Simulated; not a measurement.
# Tunnelling across a vacuum gap: Be(0001) / vacuum / Be(0001)

Runs of a Be(0001) / vacuum / Be(0001), by PBE; each point is a run of its own. The atoms stand where they were built, without relaxation. Vacuum is counted from one last atomic plane to the next. Both spins are treated alike. The vertical scale is logarithmic.

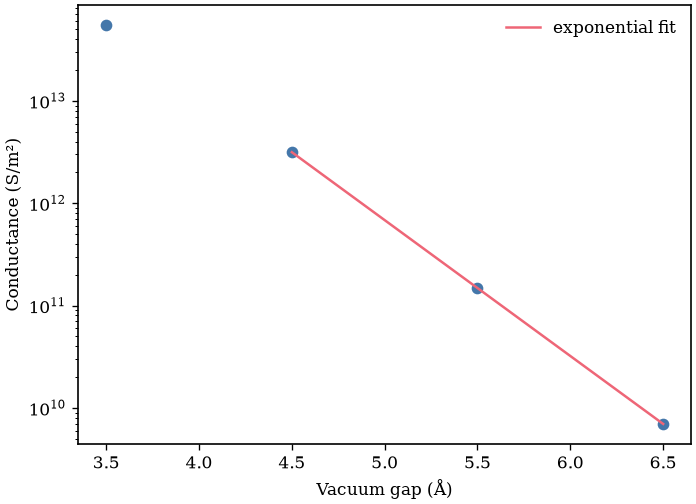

At the wider gaps the conductance falls by a factor e for every 0.33 Å, which is a decay of β = 3.06 per Å.

| Vacuum gap (Å) | Conductance (S/m²) |
| --- | --- |
| 3.5 | 5.51 × 10¹³ |
| 4.5 | 3.14 × 10¹² |
| 5.5 | 1.49 × 10¹¹ |
| 6.5 | 6.96 × 10⁹ |

Values given without a source come from calculations.

Wall times in the study that this comes from, which may hold more runs than are used here (SCF and current under bias, PBE, Be, 28 atoms, k-mesh 10×10×1, cutoff 420 eV): 4 runs, 38 to 43 s each, on 8 threads of Intel Xeon Platinum 8488C (Sapphire Rapids), shared host.
